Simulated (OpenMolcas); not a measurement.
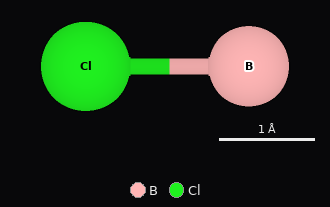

Figure 1. The input geometry (ball-and-stick view, seen on its broad side). Bond lengths as drawn: B–Cl 1.72 Å.

# Single-point calculation of BCl

The run: single-point calculation of BCl, SMILES [B]Cl. Method and program: HF/ANO-RCC-MB, RHF, DKH2 (OpenMolcas 26.06).

The geometry comes from this level: PBE0-D4/def2-TZVP.

### Input file
```
&gateway
coord = geom.xyz
basis = ANO-RCC-MB
group = NoSym
&seward
&scf
prorbitals = 1 1
```

### File geom.xyz
```
2

B      0.000000     0.000000    -0.069660
Cl     0.000000     0.000000     1.648190
```

Run as:
```bash
export MOLCAS_MEM=1860
pymolcas step1.inp > step1.log
```

### Log
```
--- Start Module: gateway ---

                                              &GATEWAY

                       available to each process: 1.9 GB of memory, 1 thread

++    Symmetry information:
      ---------------------

                    Character Table for C1

                             E
                    a        1  x, y, xy, Rz, z, xz, Ry, yz, Rx, I
--

++    Basis set information:
      ----------------------

      Basis set label: B.ANO-RCC...2S1P.

      Electronic valence basis set:
      ------------------
      Associated Effective Charge   5.000000 au
      Associated Actual Charge      5.000000 au
      Nuclear Model: Point charge

      Shell  nPrim  nBasis  Cartesian Spherical Contaminant
         s      14       2        X
         p       9       1        X

      Basis set label: CL.ANO-RCC...3S2P.

      Electronic valence basis set:
      ------------------
      Associated Effective Charge  17.000000 au
      Associated Actual Charge     17.000000 au
      Nuclear Model: Point charge

      Shell  nPrim  nBasis  Cartesian Spherical Contaminant
         s      17       3        X
         p      12       2        X
--

++    Molecular structure info:
      -------------------------

                    ************************************************
                    **** Cartesian Coordinates / bohr, angstrom ****
                    ************************************************

     Center  Label                x              y              z                     x              y              z
        1      B1               0.000000       0.000000      -0.131638              0.000000       0.000000      -0.069660
        2      CL2              0.000000       0.000000       3.114628              0.000000       0.000000       1.648190
--

            Nuclear Potential Energy             26.18392927 au

--- Stop Module: gateway /rc=_RC_ALL_IS_WELL_ ---

--- Start Module: seward ---

                                              &SEWARD

                       available to each process: 1.9 GB of memory, 1 thread

               SEWARD will generate:
                  Multipole Moment integrals up to order  2
                  Kinetic Energy integrals
                  Nuclear Attraction integrals (point charge)
                  One-Electron Hamiltonian integrals
                  Velocity integrals
                  Relativistic Douglas-Kroll-Hess integrals:
                    - Parametrization         : EXP
                    - DKH order of Hamiltonian: 2
                    - DKH order of Properties : 0
                         - multipole moment operators
                         - electric potential operators
                         - contact operators
                  Orbital angular momentum around (  0.0000   0.0000   2.3373 )
                  Velocity quadrupole around (  0.0000   0.0000   2.3373 )
                  Atomic mean-field integrals
                  Two-Electron Repulsion integrals

                   Integrals are discarded if absolute value <: 1.00E-14
                   Integral cutoff threshold is set to       <: 1.00E-16

            Nuclear Potential Energy             26.18392927 au

      Basis set specifications :
      Symmetry species         a
      Basis functions           14

--- Stop Module: seward /rc=_RC_ALL_IS_WELL_ ---

--- Start Module: scf ---

                                                &SCF

                       available to each process: 1.9 GB of memory, 1 thread

++    Input section:
      --------------

      Header of the integral files:

      Cartesian coordinates in angstrom:
      -----------------------------------------------------
      No.  Label        X            Y            Z
      -----------------------------------------------------
       1   B1         0.00000000   0.00000000  -0.06966000
       2   CL2        0.00000000   0.00000000   1.64819000
      -----------------------------------------------------
      Nuclear repulsion energy =   26.18392927
--

++    Orbital specifications:
      -----------------------

      Symmetry species               1
                                     a
      Frozen orbitals                0
      Occupied orbitals             11
      Secondary orbitals             3
      Deleted orbitals               0
      Total number of orbitals      14
      Number of basis functions     14
--

      Molecular charge                           0.000

++    Optimization specifications:
      ----------------------------

      SCF Algorithm: Conventional
      Minimized density differences are used
      Number of density matrices in core                 5
      Maximum number of NDDO SCF iterations            400
      Maximum number of HF SCF iterations              400
      Threshold for SCF energy change             1.00E-09
      Threshold for density matrix                1.00E-04
      Threshold for Fock matrix                   1.50E-04
      Threshold for linear dependence             1.00E-09
      Threshold at which DIIS is turned on        1.50E-01
      Maximum depth in the DIIS procedure                5
      Maximum depth in the BFGS Hessian update          30
      Threshold at which QNR/C2DIIS is turned on  7.50E-02
      Threshold for Norm(delta) (QNR/C2DIIS)      1.00E-03
      All orbitals punched on: SCFORB
--

      Input vectors read from INPORB
      Orbital file label: *Guess orbitals

++ Convergence information
                                   SCF        iterations: Energy and convergence statistics

Iter     Tot. SCF        One-elec.       Two-elec.     Energy      Max Dij or  Max Fij      DNorm      TNorm      AccCon     Time
         Energy          Energy          Energy        Change      Delta Norm                                                in Sec.
   1  -485.414802115  -718.028677308   206.429945923   0.00E+00    2.35E-01*   9.45E-02*    6.65E+00   7.37E+01   None         0.
   2  -485.481753424  -720.725654088   209.059971395  -6.70E-02*   7.90E-02*   4.08E-02*    1.17E+00   7.42E+01   EDIIS        0.
   3  -485.485896133  -720.340741239   208.670915836  -4.14E-03*   1.40E-02*   4.94E-03*    2.44E-01   7.41E+01   c2DIIS       0.
   4  -485.486208591  -720.463927256   208.793789395  -3.12E-04*   3.85E-03*   3.26E-03*    2.36E-02   7.42E+01   QNRc2DIIS    0.
   5  -485.486245597  -720.450088463   208.779913596  -3.70E-05*   2.91E-03*   8.28E-04*    3.62E-03   7.42E+01   QNRc2DIIS    0.
   6  -485.486253265  -720.456702156   208.786519622  -7.67E-06*   2.99E-04    1.60E-04*    4.56E-04   7.42E+01   QNRc2DIIS    0.
   7  -485.486253408  -720.456117834   208.785935156  -1.43E-07*   1.32E-04    5.06E-05     6.74E-05   7.42E+01   QNRc2DIIS    0.
   8  -485.486253426  -720.455820783   208.785638087  -1.71E-08*   1.36E-06    1.47E-06     1.16E-05   7.42E+01   QNRc2DIIS    0.
   9  -485.486253426  -720.455824205   208.785641510  -4.09E-12    1.59E-08    7.23E-09     3.58E-03   7.42E+01   QNRc2DIIS    0.

       Convergence after   9 Iterations
--

 *****************************************************************************************************************************
 *                                             SCF/KS-DFT Program, Final results                                             *
 *                                                       Final Results                                                       *
 *****************************************************************************************************************************

::    Total SCF energy                               -485.4862534255
      One-electron energy                            -720.4558242054
      Two-electron energy                             208.7856415100
      Nuclear repulsion energy                         26.1839292699
      Kinetic energy (interpolated)                   494.4398168185
      Virial theorem                                    0.9818915001
      Total spin, S(S+1)                                0.0000000000
      Total spin, S                                     0.0000000000
      Max non-diagonal density matrix element           0.0000000245
      Max non-diagonal Fock matrix element              0.0000000015

      All orbitals with orbital energies smaller than  E(LUMO)+0.5 are printed

++    Molecular orbitals:
      -------------------

      Title: SCF orbitals

      Molecular orbitals for symmetry species 1: a

          Orbital            1         2         3         4         5         6         7         8         9        10
          Energy         -105.2869  -10.7098   -8.1121   -8.1072   -8.1072   -7.7763   -1.1973   -0.6720   -0.5396   -0.5396
          Occ. No.          2.0000    2.0000    2.0000    2.0000    2.0000    2.0000    2.0000    2.0000    2.0000    2.0000

          Orbital           11        12        13        14
          Energy           -0.3939    0.0794    0.0794    0.3249
          Occ. No.          2.0000    0.0000    0.0000    0.0000

--

++    Molecular charges:
      ------------------

      Mulliken charges per centre and basis function type
      ---------------------------------------------------

                B1      CL2
      1s       2.0006  2.0000
      2s       1.7843  1.9999
      2px      0.1366  2.0000
      2pz      0.7422  2.0001
      2py      0.1366  2.0000
      3s       0.0000  1.9271
      3px      0.0000  1.8634
      3pz      0.0000  1.5458
      3py      0.0000  1.8634
      Total    4.8002 17.1998

      N-E      0.1998 -0.1998

      Total electronic charge=   22.000000

      Total            charge=   -0.000000
--

++    Static properties:
      ------------------

      LoProp Charges per center

                   B1       CL2
      Nuclear      5.0000  17.0000
      Electronic  -4.9890 -17.0110

      Total        0.0110  -0.0110
--

++    Natural Bond Order analysis
      ---------------------------
      Based on LoProp computed density
      -------------------------------------------------------------------------------------
      Atom A       Atom B       Bond Order
        B1           CL2            0.752
      -------------------------------------------------------------------------------------
      NBO located      1.505 electrons involved in    1 bonds.
      NBO located      0.998 non-bonded electrons on atom B1
      NBO located      0.996 non-bonded electrons on atom CL2
      NBO located      1.000 non-bonded electrons on atom CL2
      NBO located      1.000 non-bonded electrons on atom CL2
      NBO located      0.973 non-bonded electrons on atom CL2
      NBO located      0.973 non-bonded electrons on atom CL2
      NBO located      1.000 non-bonded electrons on atom CL2
      NBO located      1.000 non-bonded electrons on atom CL2
      The remaining    1.784 electrons are to be considered as diffuse
--

++    Molecular properties:
      ---------------------

      Charge (e):
                      =   -0.0000
      Dipole Moment (debye):
      Origin of the operator (angstrom)=    0.0000    0.0000    1.2369
                   X= -6.1967E-13               Y=  5.4603E-13               Z=  1.5175E-01           Total=  1.5175E-01
      Quadrupole Moment (debye*angstrom):
      Origin of the operator (angstrom)=    0.0000    0.0000    1.2369
                  XX= -1.8927E+01              XY=  1.4271E-15              XZ=  9.4486E-13              YY= -1.8927E+01
                  YZ= -8.4262E-13              ZZ= -2.4321E+01
      In traceless form (debye*angstrom)
                  XX=  2.6968E+00              XY=  2.1406E-15              XZ=  1.4173E-12              YY=  2.6968E+00
                  YZ= -1.2639E-12              ZZ= -5.3936E+00
--

--- Stop Module: scf /rc=_RC_ALL_IS_WELL_ ---

.##################.
.# Happy landing! #.
.##################.

    Timing: Wall=1.43 User=1.06 System=0.33
```

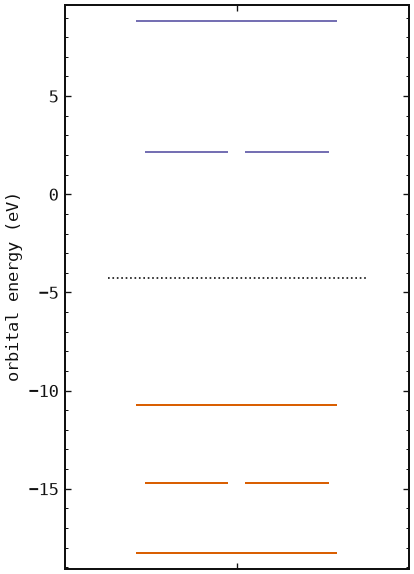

Figure 2. Orbital energies near the frontier; the dotted line parts filled from empty levels, and levels within 0.02 eV of each other stand side by side. Highest filled −10.72 eV, lowest empty 2.16 eV, 12.88 eV apart.

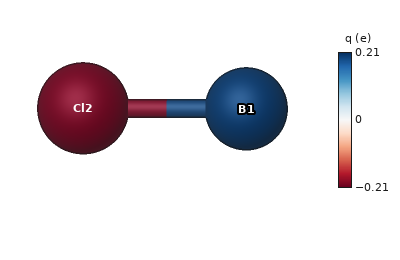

Figure 3. Mulliken charges, as the colour of each atom (ball-and-stick view, seen on its broad side; atoms are numbered from 1 in the order of the input). By element: B +0.20 and Cl −0.20 e.

### Summary

| quantity | value |
| --- | --- |
| outcome | converged |
| total energy | −485.486253 hartree |
| basis functions | 14 |
| HOMO | −10.72 eV |
| LUMO | 2.16 eV |
| dipole moment | 0.15 debye |
| hardware | 1 thread of Arm Neoverse V2, 24 GiB of memory available, shared host |
| wall time | 1.6 s |
| peak memory | 0.37 GiB |
